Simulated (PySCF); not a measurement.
**C$_{6}$H$_{7}$O$_{3}$ (doublet): density, localisation and related maps**

```xyz
16

O     2.7699   -1.6224    0.3254
C     2.6674   -0.4514    0.1174
O     1.5512    0.2400   -0.0412
C     0.3064   -0.4652    0.0412
C    -0.5450   -0.1813   -1.2166
C    -1.5929    0.7819   -0.7910
C    -1.6684    0.8400    0.6491
O    -1.7876   -0.4321    1.2936
C    -0.5102    0.0942    1.1987
H     3.5197    0.2417    0.0204
H     0.5201   -1.5314    0.1756
H    -0.9807   -1.1137   -1.5949
H     0.0823    0.2261   -2.0143
H    -2.1886    1.3630   -1.4637
H    -2.1463    1.6574    1.1707
H    -0.0050    0.3620    2.1182
```

Geometry: GFN2-xTB.

Theory: UKS B3LYP, pcH-1 on C H O, non-relativistic, mean-field spin-orbit, GIAO (PySCF).

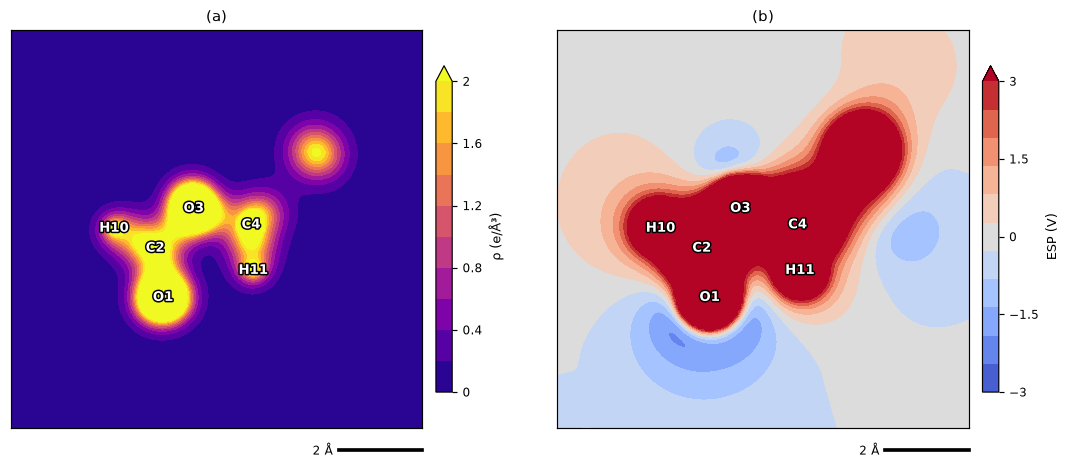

Figure 1. (a) electron density; (b) molecular electrostatic potential on the plane of atoms O3, C2 and H10.

### Describe what can be read from this map.

The section cuts through O, C and H sites.
C–O (1.19 Å): the density is about 3.4 e/Å³ at the midpoint.
C–H (1.10 Å): ρ at the midpoint is about 2.1 e/Å³.
C–O (1.32 Å): ρ at the midpoint is about 2.5 e/Å³.
In this plane, outside the dense part of the molecule, the potential is most negative (−2.0 V) near O1.

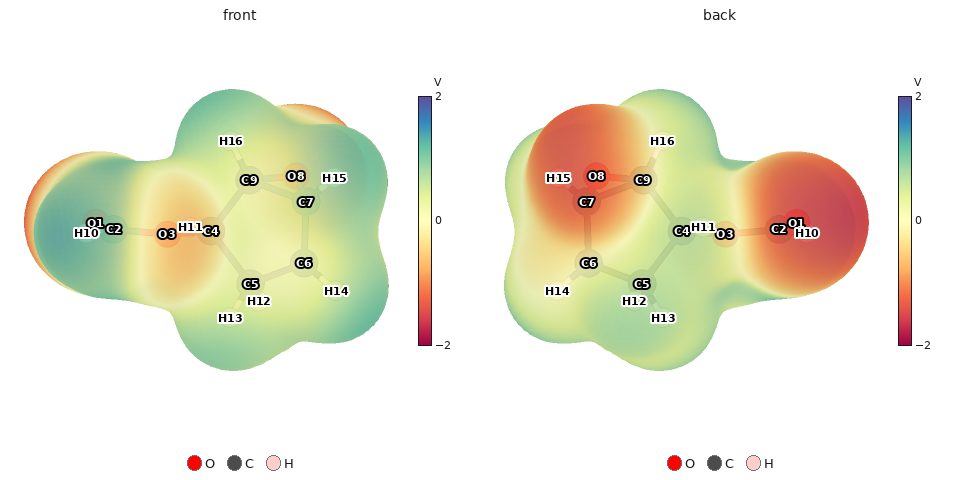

Figure 2. The electrostatic potential painted on the density surface at 0.002 e/bohr³, seen from the front and from behind; red is negative and blue positive.

### Which sites attract a positive test charge, and which a negative one?

A positive charge is drawn to the negative regions and a negative charge to the positive ones. The most negative region (about −1.6 V) lies over O1, the most positive (about +1.3 V) over H10. O1 is a likely acceptor of a hydrogen bond.

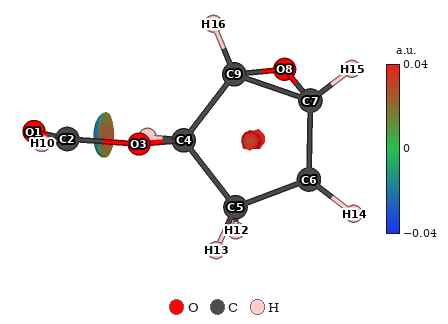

Figure 3. Non-covalent interaction (NCI) plot: the surface where the reduced density gradient is 0.5, for densities under 0.05 a.u., coloured by sign(λ₂)ρ; seen at a tilt.

### Which non-covalent interactions does the plot reveal?

- H11···O1 (2.3 Å): a weak contact, attractive (blue-green) on one side and crowded (olive to red) on the other
- Inside the ring or cage of C4, C5, C6, C7 and C9: steric crowding (red)

The PySCF run behind this (16 atoms in its input) took 70 s (wall time) on one thread of Arm Neoverse V2, with a peak memory of 0.97 GiB. The host was shared, so the time is rough.
